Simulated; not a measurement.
# Layer-resolved density of states of 1T-HfS₂ monolayer

The density of states of 1T-HfS₂ monolayer, projected onto the atoms of each layer (PBE-D3(BJ), 36 × 36 k-points in the plane). Symbols along the top name the layers, the dashed line is the valence edge. The brightest or darkest 1 % of values share one colour.

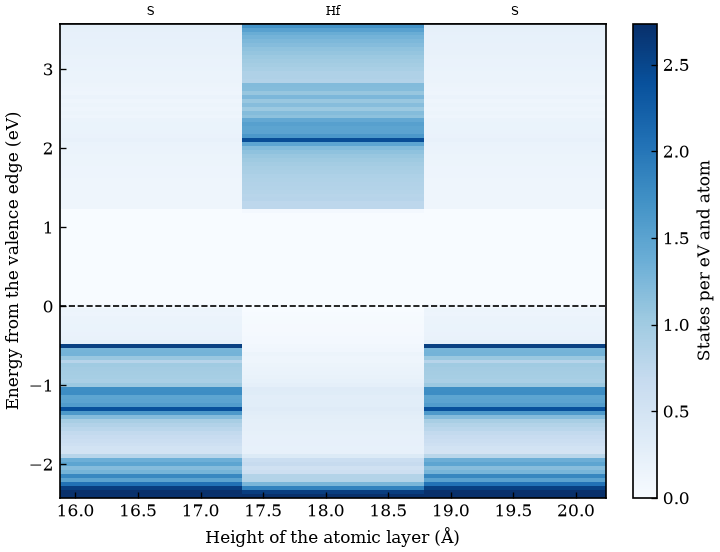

On this mesh of k-points the gap is 1.21 eV, and no layer has states in it. In the top 1 eV of the valence band the S layers at 16.6 and 19.5 Å have the most states per atom (0.65 per eV), in the lowest 1 eV of the conduction band the Hf layer at 18.1 Å (1.04). Spin–orbit coupling is left out.

Values given without a source come from calculations.

Measured cost: 56 s on 4 threads of Arm Neoverse V1, shared host (SCF, bands and DOS, PBE-D3(BJ), HfS2, 3 atoms, k-mesh 36×36×1, cutoff 420 eV).
